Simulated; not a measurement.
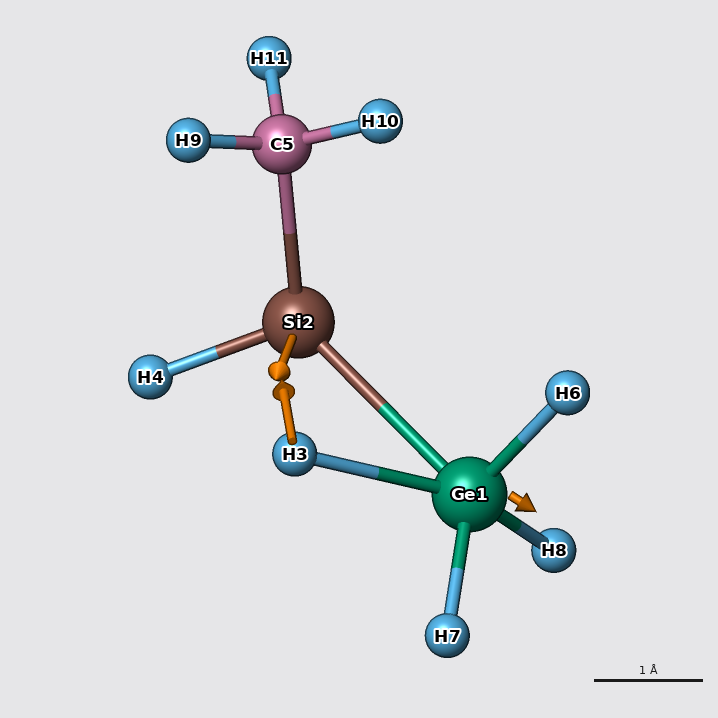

Arrows show the forces on the atoms, 0.5 Å of arrow for 1 eV/Å; forces under a tenth of the largest aren't drawn. Level of theory: PBE0-D4/def2-SVP.

List the force components in the frame of the picture (x right, y up, z towards the viewer), in eV/Å.

```json
{"atom": "Ge1", "Fx": "0.50", "Fy": "−0.32", "Fz": "0.02"}
{"atom": "Si2", "Fx": "−0.31", "Fy": "−0.80", "Fz": "1.47"}
{"atom": "H3", "Fx": "−0.20", "Fy": "1.14", "Fz": "−1.43"}
{"atom": "H4", "Fx": "0.01", "Fy": "−0.01", "Fz": "0.00"}
{"atom": "C5", "Fx": "0.00", "Fy": "−0.03", "Fz": "−0.04"}
{"atom": "H6", "Fx": "0.00", "Fy": "−0.01", "Fz": "0.00"}
{"atom": "H7", "Fx": "−0.02", "Fy": "0.01", "Fz": "−0.01"}
{"atom": "H8", "Fx": "0.01", "Fy": "0.02", "Fz": "−0.01"}
{"atom": "H9", "Fx": "0.01", "Fy": "0.00", "Fz": "−0.01"}
{"atom": "H10", "Fx": "0.00", "Fy": "0.00", "Fz": "0.00"}
{"atom": "H11", "Fx": "0.01", "Fy": "0.00", "Fz": "0.01"}
```

Cost: the PBE0-D4/def2-SVP run behind this (11 atoms in its input) needed 2.8 min on 4 threads of Intel Xeon at 2.5 GHz. Launch command: `dft run in.yaml --threads 4 --pin off --events-out ev --progress --plain --max-ram 9574MiB`. The host was shared, so the time is rough. The program was a development build.
